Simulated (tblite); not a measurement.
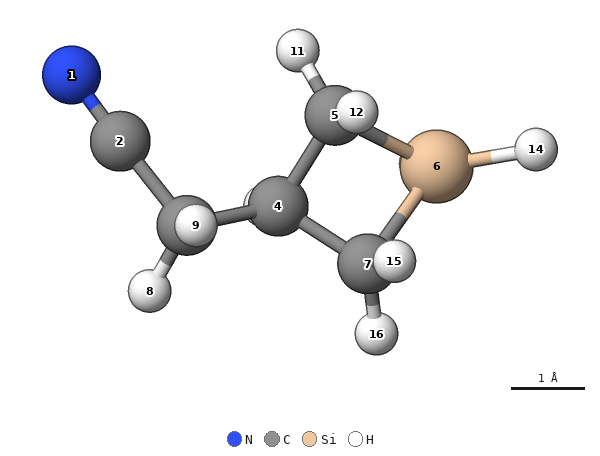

Figure 1. The structure as given in the input (ball-and-stick view, seen at a tilt; atoms are numbered from 1 in the order of the input). Bond lengths as drawn: C–C 1.48 to 1.52 Å, C–H 1.09 to 1.12 Å, C–N 1.14 Å, C–Si 1.85 to 1.88 Å and H–Si 1.44 to 1.46 Å.

# C5H9NSi: geometry relaxation (part 1 of 4)

- system: C5H9NSi, SMILES N#CCC1C[SiH2]C1
- method: GFN2-xTB geometry optimisation, gas phase (tblite 0.8.0)

It belongs to a series of runs on one base structure; here: H on C replaced by CH2CN.

The input
```
{"job": {"kind": "relax", "xc": "GFN2-xTB", "basis": "xTB"}, "charge": 0, "multiplicity": 1}
N     -2.788600     2.021400     0.473800
C     -2.322800     1.026700     0.166300
C     -1.682500    -0.277100    -0.183400
C     -0.241700    -0.011200    -0.372100
C      0.519000     0.516300     0.831100
Si     2.057100     0.139100    -0.127100
C      0.716400    -1.157600    -0.392600
H     -2.153200    -0.617200    -1.118500
H     -1.909900    -0.941200     0.694400
H     -0.075700     0.652900    -1.239700
H      0.265000     1.566700     0.994300
H      0.472600    -0.139500     1.736200
H      2.295700     1.033300    -1.232000
H      3.222900    -0.334500     0.619800
H      0.741500    -1.825100     0.500100
H      0.876700    -1.644100    -1.361900
```

The first line tells a small driver script what to run in tblite; the rest is the geometry in Å.

Command:
```bash
OMP_NUM_THREADS=1 python <driver script> task.json out
```

Output
```
step      E/eV     max force
  0    -539.75249    3.376
  1    -540.10081    2.653
  2    -540.12361    7.389
  3    -540.42324    1.426
  4    -540.52143    0.982
  5    -540.60304    0.740
  6    -540.62383    0.466
  7    -540.65588    0.731
  8    -540.67361    0.701
  9    -540.69169    0.402
 10    -540.70638    0.373
 11    -540.72777    0.718
 12    -540.75399    0.925
 13    -540.77901    0.672
 14    -540.79407    0.290
 15    -540.80219    0.287
 16    -540.81123    0.445
 17    -540.82383    0.490
 18    -540.83747    0.342
 19    -540.85069    0.257
 20    -540.86413    0.352
 21    -540.87939    0.457
 22    -540.89519    0.395
 23    -540.90903    0.286
 24    -540.92050    0.281
 25    -540.93222    0.309
 26    -540.94478    0.367
 27    -540.95629    0.341
 28    -540.96564    0.339
 29    -540.97302    0.307
 30    -540.97944    0.208
 31    -540.98541    0.193
 32    -540.98888    0.159
 33    -540.99057    0.210
 34    -540.99370    0.125
 35    -540.99564    0.108
 36    -540.99802    0.145
 37    -541.00032    0.137
 38    -541.00196    0.114
 39    -541.00269    0.104
 40    -541.00303    0.067
 41    -541.00332    0.038
 42    -541.00359    0.045
 43    -541.00382    0.041
 44    -541.00400    0.038
 45    -541.00415    0.029
 46    -541.00426    0.025
 47    -541.00435    0.023
 48    -541.00441    0.019
 49    -541.00446    0.017
 50    -541.00451    0.016
 51    -541.00456    0.018
 52    -541.00461    0.016
 53    -541.00466    0.017
 54    -541.00471    0.014
 55    -541.00475    0.018
 56    -541.00478    0.017
 57    -541.00481    0.012
 58    -541.00484    0.015
 59    -541.00488    0.015
 60    -541.00492    0.018
 61    -541.00497    0.020
 62    -541.00503    0.017
 63    -541.00509    0.014
 64    -541.00513    0.014
 65    -541.00518    0.016
 66    -541.00523    0.017
 67    -541.00530    0.017
 68    -541.00537    0.018
 69    -541.00544    0.019
 70    -541.00551    0.021
 71    -541.00559    0.026
 72    -541.00567    0.022
 73    -541.00575    0.019
 74    -541.00581    0.019
 75    -541.00586    0.021
 76    -541.00592    0.021
 77    -541.00598    0.022
 78    -541.00604    0.020
 79    -541.00608    0.015
 80    -541.00612    0.016
 81    -541.00616    0.014
 82    -541.00620    0.019
 83    -541.00623    0.013
 84    -541.00624    0.010
```

Trajectory as extended XYZ (Å, eV, eV/Å), 50 of the 85 frames kept, from step=0 to step=84
```
16
Properties=species:S:1:pos:R:3:forces:R:3 step=0 energy=-539.75249
N    -2.7886    2.0214    0.4738   -0.0840   0.2220  -0.0150
C    -2.3228    1.0267    0.1663    0.4720  -1.4260  -0.2900
C    -1.6825   -0.2771   -0.1834   -2.2200   1.0980   0.8310
C    -0.2417   -0.0112   -0.3721    0.6040  -0.5470   0.9580
C     0.5190    0.5163    0.8311   -0.7030   2.5720   1.1810
Si    2.0571    0.1391   -0.1271    1.8670  -0.4060   0.7420
C     0.7164   -1.1576   -0.3926    1.7250  -1.8910  -2.2020
H    -2.1532   -0.6172   -1.1185    0.0000  -0.2170   0.3920
H    -1.9099   -0.9412    0.6944    0.2700   0.2640  -0.8990
H    -0.0757    0.6529   -1.2397   -0.2930  -0.2740   0.2710
H     0.2650    1.5667    0.9943   -0.0400  -0.0730   0.8890
H     0.4726   -0.1395    1.7362   -0.4690   0.9670  -0.7000
H     2.2957    1.0333   -1.2320    0.1550   0.1350  -0.2270
H     3.2229   -0.3345    0.6198    0.0530   0.1620  -0.1160
H     0.7415   -1.8251    0.5001   -0.6070   0.2210  -1.1690
H     0.8767   -1.6441   -1.3619   -0.7320  -0.8080   0.3540
16
Properties=species:S:1:pos:R:3:forces:R:3 step=2 energy=-540.12361
N    -2.7720    1.9884    0.4602   -2.9360   6.5200   1.8630
C    -2.3324    1.0272    0.1720    2.7510  -6.5640  -1.8520
C    -1.7461   -0.2471   -0.1599    0.9540  -0.0210  -0.3110
C    -0.2208   -0.0322   -0.3381   -0.2120   0.0490  -0.0690
C     0.5069    0.5870    0.8599    0.8870  -0.9650  -0.9060
Si    2.1108    0.1267   -0.0996   -0.7300   0.2800  -0.0280
C     0.7760   -1.2037   -0.4523    0.1490   1.4010   0.9250
H    -2.1545   -0.6257   -1.1029   -0.1620  -0.0570   0.2470
H    -1.9025   -0.9342    0.6636   -0.2460  -0.2490   0.0860
H    -0.0881    0.6394   -1.2255   -0.2330  -0.4520   0.5300
H     0.2582    1.5821    1.0329   -0.4500   1.4310   0.8020
H     0.4531   -0.0993    1.7114   -0.3610   0.6660   0.0720
H     2.3023    1.0367   -1.2386    0.1580  -0.1810   0.1970
H     3.2331   -0.3307    0.6198    0.9830  -0.2060   0.4870
H     0.7186   -1.8195    0.4521   -0.2180  -0.3340  -0.7260
H     0.8498   -1.6862   -1.3663   -0.3340  -1.3180  -1.3160
16
Properties=species:S:1:pos:R:3:forces:R:3 step=3 energy=-540.42324
N    -2.7808    2.0097    0.4647   -0.0280   0.1100  -0.0390
C    -2.3266    1.0033    0.1672   -0.4410   0.5570   0.2170
C    -1.7458   -0.2450   -0.1599    1.2050  -0.6820  -0.3420
C    -0.2182   -0.0369   -0.3315   -0.1980   0.1990  -0.2770
C     0.5164    0.5857    0.8537    0.3850   0.2740  -0.5360
Si    2.1112    0.1271   -0.0937   -0.2190   0.3230  -0.0490
C     0.7887   -1.1941   -0.4499   -0.0720   0.5610  -0.3230
H    -2.1565   -0.6283   -1.0971   -0.1440  -0.0910   0.1190
H    -1.9036   -0.9355    0.6582   -0.2510  -0.3270   0.1800
H    -0.0932    0.6317   -1.2168   -0.1880  -0.3640   0.4160
H     0.2513    1.6035    1.0497   -0.1640   0.4030   0.4970
H     0.4452   -0.0836    1.7067   -0.2990   0.4500   0.2680
H     2.3053    1.0355   -1.2379    0.1470  -0.2110   0.2420
H     3.2458   -0.3322    0.6251    0.7590  -0.1270   0.3600
H     0.7117   -1.8218    0.4341   -0.1530  -0.4420  -0.4400
H     0.8414   -1.7102   -1.3842   -0.3390  -0.6320  -0.2910
16
Properties=species:S:1:pos:R:3:forces:R:3 step=5 energy=-540.60304
N    -2.7849    2.0209    0.4620    0.2240  -0.6660  -0.2310
C    -2.3399    1.0018    0.1728   -0.1320   0.5150   0.1820
C    -1.7165   -0.2581   -0.1607   -0.0310  -0.1060   0.1800
C    -0.2139   -0.0380   -0.3282    0.1310   0.1310  -0.0730
C     0.5324    0.6232    0.8388   -0.1240   0.1380   0.0710
Si    2.1280    0.1361   -0.0790    0.1720  -0.1020   0.1350
C     0.8089   -1.1817   -0.4853   -0.3900  -0.1280  -0.1620
H    -2.1654   -0.6389   -1.0836    0.0390  -0.0490   0.0530
H    -1.9144   -0.9518    0.6533   -0.0870  -0.2110   0.1390
H    -0.1104    0.6086   -1.1921   -0.0460   0.2620  -0.3870
H     0.2374    1.6404    1.0975    0.0730  -0.1330  -0.0640
H     0.4186   -0.0319    1.7065   -0.0690   0.3470   0.1350
H     2.3189    1.0256   -1.2277    0.2030  -0.0780   0.1190
H     3.2927   -0.3358    0.6443    0.1650   0.0810   0.0370
H     0.6926   -1.8427    0.3785    0.0450  -0.1990  -0.3270
H     0.8083   -1.7686   -1.4085   -0.1710   0.1970   0.1930
16
Properties=species:S:1:pos:R:3:forces:R:3 step=7 energy=-540.65588
N    -2.7856    2.0119    0.4543   -0.1800   0.2800   0.0360
C    -2.3379    0.9999    0.1777    0.3380  -0.6420  -0.0900
C    -1.7090   -0.2678   -0.1490   -0.2290   0.0680   0.1320
C    -0.2077   -0.0285   -0.3329   -0.1500   0.1280  -0.0630
C     0.5338    0.6421    0.8355    0.0020  -0.1040   0.0140
Si    2.1412    0.1302   -0.0643   -0.0610  -0.2620   0.0860
C     0.7954   -1.1797   -0.5042    0.0440   0.0710   0.1390
H    -2.1654   -0.6459   -1.0731    0.1000  -0.0160   0.1040
H    -1.9235   -0.9714    0.6601    0.0710  -0.0340   0.0350
H    -0.1206    0.6164   -1.2071   -0.0410   0.1630  -0.1910
H     0.2362    1.6504    1.1111    0.0890   0.0470  -0.2410
H     0.4032    0.0114    1.7160   -0.0310   0.1150   0.1130
H     2.3389    1.0163   -1.2152    0.2080  -0.0690   0.1160
H     3.3229   -0.3318    0.6547   -0.0100   0.0990  -0.0270
H     0.6872   -1.8651    0.3359   -0.0310  -0.1280  -0.0370
H     0.7832   -1.7793   -1.4111   -0.1200   0.2830  -0.1250
16
Properties=species:S:1:pos:R:3:forces:R:3 step=9 energy=-540.69169
N    -2.7873    1.9994    0.4439   -0.0960   0.1860   0.0230
C    -2.3282    0.9866    0.1843   -0.0040  -0.2780   0.0240
C    -1.7108   -0.2767   -0.1339    0.0280  -0.0260  -0.0380
C    -0.2123   -0.0124   -0.3420   -0.0870  -0.0620   0.0810
C     0.5336    0.6487    0.8328    0.0270  -0.0610  -0.0380
Si    2.1456    0.1105   -0.0498   -0.1030  -0.1050  -0.0130
C     0.7813   -1.1738   -0.5095    0.1620   0.0510   0.0830
H    -2.1591   -0.6525   -1.0601    0.0160  -0.0570   0.0450
H    -1.9256   -0.9895    0.6704    0.1790   0.0590  -0.0150
H    -0.1306    0.6339   -1.2314   -0.0820  -0.0790   0.2030
H     0.2433    1.6579    1.1008    0.1110   0.2080  -0.2710
H     0.3904    0.0487    1.7327   -0.0590  -0.0400   0.0000
H     2.3682    1.0034   -1.1963    0.1720  -0.1080   0.1460
H     3.3439   -0.3222    0.6607   -0.0630   0.0440  -0.0070
H     0.6820   -1.8908    0.3047   -0.1500   0.0190   0.0870
H     0.7580   -1.7624   -1.4188   -0.0500   0.2510  -0.3100
16
Properties=species:S:1:pos:R:3:forces:R:3 step=10 energy=-540.70638
N    -2.7886    1.9942    0.4389    0.0240  -0.0530  -0.0210
C    -2.3255    0.9784    0.1887   -0.2400   0.1120   0.1000
C    -1.7118   -0.2810   -0.1282    0.1440  -0.0750  -0.0760
C    -0.2164   -0.0068   -0.3441    0.0300  -0.1410   0.1300
C     0.5331    0.6494    0.8315    0.0090   0.0340  -0.0200
Si    2.1448    0.0992   -0.0444   -0.0550   0.0100  -0.0200
C     0.7779   -1.1711   -0.5092    0.0660  -0.0360  -0.0420
H    -2.1557   -0.6563   -1.0540   -0.0380  -0.0880  -0.0070
H    -1.9218   -0.9953    0.6748    0.1900   0.0460  -0.0010
H    -0.1362    0.6405   -1.2381   -0.0890  -0.1590   0.3260
H     0.2498    1.6642    1.0878    0.1270   0.1950  -0.2510
H     0.3845    0.0619    1.7400   -0.0730  -0.0480  -0.0580
H     2.3845    0.9955   -1.1849    0.1480  -0.1080   0.1280
H     3.3496   -0.3168    0.6623   -0.0590   0.0040   0.0210
H     0.6770   -1.9007    0.2955   -0.1770   0.0790   0.0610
H     0.7472   -1.7463   -1.4280   -0.0060   0.2280  -0.2700
16
Properties=species:S:1:pos:R:3:forces:R:3 step=12 energy=-540.75399
N    -2.7938    1.9794    0.4239    0.2090  -0.5120  -0.0500
C    -2.3306    0.9518    0.2065   -0.5300   0.7480   0.1200
C    -1.7086   -0.2972   -0.1128    0.1850  -0.0820  -0.0450
C    -0.2245    0.0001   -0.3403    0.2260  -0.1770   0.1520
C     0.5321    0.6576    0.8280   -0.0040   0.2220   0.0410
Si    2.1420    0.0645   -0.0256    0.0900   0.2500   0.0390
C     0.7701   -1.1678   -0.5155   -0.2760  -0.1860  -0.3160
H    -2.1480   -0.6764   -1.0349   -0.1140  -0.1360  -0.0900
H    -1.8958   -1.0124    0.6890    0.1460  -0.0530   0.0910
H    -0.1610    0.6500   -1.2357   -0.0220  -0.2020   0.3730
H     0.2800    1.6982    1.0298    0.1490  -0.0100  -0.1490
H     0.3591    0.1049    1.7574   -0.0700   0.0410  -0.1610
H     2.4484    0.9631   -1.1405    0.0660  -0.0340  -0.0190
H     3.3646   -0.2999    0.6703   -0.0440  -0.1280   0.1290
H     0.6469   -1.9264    0.2650   -0.1550   0.1520  -0.1210
H     0.7116   -1.6806   -1.4758    0.1430   0.1060   0.0070
16
Properties=species:S:1:pos:R:3:forces:R:3 step=14 energy=-540.79407
N    -2.8005    1.9671    0.4165   -0.0340  -0.1170   0.0670
C    -2.3497    0.9342    0.2189   -0.0840   0.1210  -0.0730
C    -1.7018   -0.3112   -0.1002   -0.0790  -0.0050   0.0700
C    -0.2226   -0.0039   -0.3264    0.0000   0.0270   0.0290
C     0.5350    0.6766    0.8255    0.0390   0.0310  -0.0140
Si    2.1437    0.0459   -0.0050    0.0470   0.1230   0.0250
C     0.7576   -1.1703   -0.5367   -0.1470   0.0560  -0.0840
H    -2.1472   -0.7024   -1.0196   -0.0210  -0.0800   0.0230
H    -1.8631   -1.0290    0.7040    0.0490  -0.0530   0.1140
H    -0.1847    0.6446   -1.2092    0.0840   0.0230   0.0300
H     0.3135    1.7337    0.9741    0.0980  -0.1140  -0.0560
H     0.3306    0.1494    1.7617   -0.0040   0.1250  -0.0650
H     2.5095    0.9331   -1.1038    0.0070   0.0530  -0.1470
H     3.3768   -0.2938    0.6869   -0.0920  -0.2010   0.1870
H     0.6084   -1.9407    0.2265   -0.0620   0.0460  -0.2070
H     0.6869   -1.6244   -1.5245    0.2000  -0.0350   0.1010
16
Properties=species:S:1:pos:R:3:forces:R:3 step=15 energy=-540.80219
N    -2.8033    1.9642    0.4176   -0.1440   0.1120   0.1010
C    -2.3553    0.9326    0.2187    0.0840  -0.1950  -0.1050
C    -1.7017   -0.3137   -0.0966   -0.1160   0.0090   0.0730
C    -0.2217   -0.0048   -0.3225   -0.1060   0.0830  -0.0240
C     0.5371    0.6817    0.8244    0.0400  -0.0700  -0.0450
Si    2.1454    0.0465   -0.0005    0.0200   0.0270  -0.0150
C     0.7526   -1.1693   -0.5435    0.0120   0.1400   0.0490
H    -2.1481   -0.7093   -1.0163    0.0170  -0.0560   0.0770
H    -1.8561   -1.0333    0.7090    0.0220  -0.0110   0.0910
H    -0.1872    0.6428   -1.2019    0.0820   0.0980  -0.0720
H     0.3214    1.7385    0.9642    0.0680  -0.0420  -0.0450
H     0.3249    0.1611    1.7601    0.0160   0.1050   0.0060
H     2.5204    0.9290   -1.1010   -0.0020   0.0490  -0.1340
H     3.3776   -0.2980    0.6949   -0.1280  -0.1920   0.1710
H     0.5993   -1.9419    0.2136   -0.0430  -0.0110  -0.1570
H     0.6871   -1.6172   -1.5316    0.1760  -0.0460   0.0300
16
Properties=species:S:1:pos:R:3:forces:R:3 step=17 energy=-540.82383
N    -2.8170    1.9526    0.4226   -0.2160   0.2670   0.0900
C    -2.3693    0.9236    0.2174    0.1820  -0.4540  -0.0220
C    -1.7062   -0.3235   -0.0813   -0.0270   0.0260   0.0140
C    -0.2278    0.0010   -0.3166   -0.1330   0.1020  -0.1380
C     0.5433    0.6910    0.8180   -0.0190  -0.0890  -0.0560
Si    2.1516    0.0454    0.0101   -0.0200  -0.1440  -0.1200
C     0.7394   -1.1576   -0.5587    0.3150   0.1190   0.1330
H    -2.1481   -0.7330   -0.9999    0.0470  -0.0360   0.1520
H    -1.8351   -1.0465    0.7308   -0.0340   0.1250   0.0070
H    -0.1909    0.6487   -1.1912   -0.0170   0.1830  -0.1790
H     0.3501    1.7508    0.9289    0.0050   0.1180  -0.0020
H     0.3094    0.2021    1.7610    0.0580   0.0280   0.1180
H     2.5546    0.9178   -1.0975   -0.0340  -0.0180  -0.0230
H     3.3707   -0.3209    0.7283   -0.2110  -0.1500   0.1050
H     0.5710   -1.9500    0.1678    0.0030  -0.0780   0.0100
H     0.6967   -1.5926   -1.5511    0.1020   0.0000  -0.0890
16
Properties=species:S:1:pos:R:3:forces:R:3 step=19 energy=-540.85069
N    -2.8428    1.9317    0.4304   -0.0520  -0.1140  -0.0230
C    -2.3879    0.9029    0.2213   -0.0450  -0.0250   0.1790
C    -1.7118   -0.3374   -0.0588    0.2080   0.0330  -0.0740
C    -0.2413    0.0158   -0.3187    0.1490   0.0000  -0.1480
C     0.5480    0.7000    0.8072   -0.0420   0.1260  -0.0150
Si    2.1580    0.0335    0.0166   -0.0470  -0.1430  -0.0720
C     0.7344   -1.1378   -0.5737    0.2110  -0.1100  -0.0530
H    -2.1450   -0.7709   -0.9675   -0.0120  -0.0620   0.1060
H    -1.8057   -1.0561    0.7650   -0.0620   0.2150  -0.0470
H    -0.1982    0.6721   -1.1898   -0.1720   0.1000  -0.1100
H     0.3950    1.7711    0.8705   -0.0560   0.1110   0.0810
H     0.2934    0.2606    1.7703    0.0940   0.0180   0.0320
H     2.6023    0.8990   -1.0922   -0.0680  -0.1100   0.1130
H     3.3411   -0.3644    0.7829   -0.2330  -0.1050   0.0250
H     0.5323   -1.9648    0.1063    0.0930   0.0110   0.0770
H     0.7206   -1.5463   -1.5812    0.0350   0.0570  -0.0720
16
Properties=species:S:1:pos:R:3:forces:R:3 step=21 energy=-540.87939
N    -2.8741    1.9061    0.4399    0.0700  -0.4370  -0.0700
C    -2.4059    0.8793    0.2352   -0.1450   0.3980   0.1720
C    -1.7041   -0.3446   -0.0440    0.2240   0.0420  -0.0760
C    -0.2429    0.0300   -0.3324    0.2620  -0.0450  -0.0140
C     0.5506    0.7146    0.7953    0.0720   0.1930  -0.0320
Si    2.1597    0.0149    0.0158   -0.0240   0.0460   0.1500
C     0.7456   -1.1262   -0.5895   -0.2320  -0.1580  -0.2240
H    -2.1433   -0.8105   -0.9297   -0.0440  -0.0510  -0.0130
H    -1.7833   -1.0450    0.7939    0.0220   0.1340   0.0160
H    -0.2150    0.7024   -1.1983   -0.1780  -0.0890   0.0140
H     0.4314    1.7946    0.8248   -0.1010   0.0140   0.1140
H     0.2899    0.3125    1.7783    0.0900   0.0420  -0.1750
H     2.6352    0.8762   -1.0846   -0.0440  -0.1390   0.1520
H     3.2879   -0.4190    0.8376   -0.1370  -0.0830  -0.0120
H     0.5066   -1.9735    0.0575    0.1770   0.1080   0.0350
H     0.7539   -1.5027   -1.6109   -0.0110   0.0260  -0.0380
16
Properties=species:S:1:pos:R:3:forces:R:3 step=22 energy=-540.89519
N    -2.8932    1.8894    0.4453    0.0270  -0.3760  -0.0310
C    -2.4149    0.8670    0.2457   -0.0370   0.3590   0.0530
C    -1.6937   -0.3459   -0.0388    0.0920   0.0310  -0.0260
C    -0.2372    0.0365   -0.3410    0.1360  -0.0150   0.0490
C     0.5544    0.7277    0.7873    0.1130   0.1320  -0.0480
Si    2.1598    0.0048    0.0185   -0.0230   0.1080   0.2170
C     0.7508   -1.1234   -0.6031   -0.3400  -0.0570  -0.1930
H    -2.1435   -0.8329   -0.9084   -0.0080  -0.0010  -0.0430
H    -1.7718   -1.0333    0.8082    0.0980   0.0660   0.0620
H    -0.2298    0.7165   -1.2031   -0.1100  -0.1580   0.0320
H     0.4463    1.8102    0.8067   -0.1090  -0.0330   0.0870
H     0.2910    0.3415    1.7782    0.0790   0.0350  -0.2520
H     2.6501    0.8601   -1.0765   -0.0060  -0.1200   0.1340
H     3.2549   -0.4514    0.8667   -0.0610  -0.0820  -0.0040
H     0.4981   -1.9757    0.0326    0.1890   0.1140   0.0050
H     0.7711   -1.4820   -1.6298   -0.0400  -0.0030  -0.0410
16
Properties=species:S:1:pos:R:3:forces:R:3 step=24 energy=-540.92050
N    -2.9332    1.8522    0.4558   -0.1680   0.0410   0.0770
C    -2.4263    0.8465    0.2627    0.2220  -0.0520  -0.1650
C    -1.6743   -0.3493   -0.0265   -0.1320  -0.0070   0.0950
C    -0.2268    0.0490   -0.3520   -0.1970   0.0470   0.0550
C     0.5674    0.7584    0.7690    0.0100  -0.0210  -0.0880
Si    2.1590   -0.0114    0.0368   -0.0470   0.0110   0.0990
C     0.7459   -1.1157   -0.6369   -0.0720   0.1750   0.0220
H    -2.1420   -0.8742   -0.8690    0.1020   0.1170  -0.0170
H    -1.7413   -1.0134    0.8392    0.1820  -0.0080   0.0930
H    -0.2631    0.7322   -1.2081    0.0230  -0.1440  -0.0440
H     0.4705    1.8426    0.7733   -0.0870  -0.0550   0.0010
H     0.2918    0.4027    1.7660    0.0510  -0.0330  -0.2020
H     2.6862    0.8220   -1.0506    0.0640  -0.0610   0.0900
H     3.1988   -0.5126    0.9219    0.0220  -0.0790   0.0210
H     0.4868   -1.9781   -0.0198    0.1400   0.0760  -0.0400
H     0.7931   -1.4420   -1.6732   -0.1120  -0.0050   0.0040
```

Cost: the GFN2-xTB geometry optimisation behind this (16 atoms in its input) took 0.89 s of wall time on one thread of Arm Neoverse N1, with a peak memory of 0.18 GiB. The host was shared, so the time is rough.
